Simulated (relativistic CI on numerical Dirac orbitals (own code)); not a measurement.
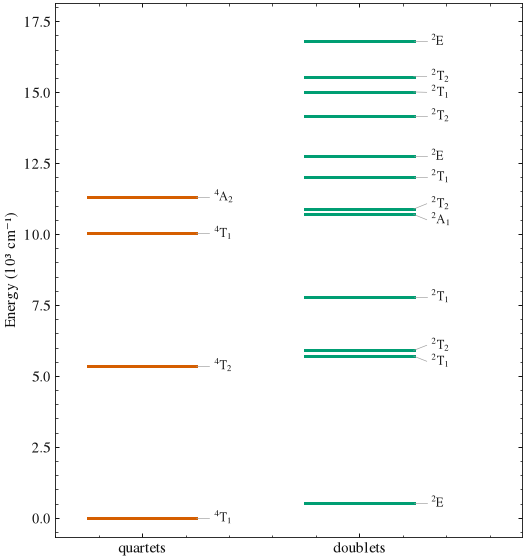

Terms of d⁷ with B = 350 and C = 1,310 cm⁻¹ in a field of Oh symmetry with 10Dq = 5,950 cm⁻¹. Parametric ligand-field model of a d shell (Racah B and C, crystal field, no spin-orbit coupling), computed by exact diagonalisation.

Question: What absorption bands follow from this ladder?

Answer: The ground term is ⁴T₁, high spin, with 2.0 electrons in the e pair. Lowest spin-allowed bands: ⁴T₂ at 5,360 cm⁻¹, ⁴T₁ at 10,000 cm⁻¹ and ⁴A₂ at 11,300 cm⁻¹. Lowest spin-forbidden terms: ²E at 520 cm⁻¹ and ²T₁ at 5,700 cm⁻¹.
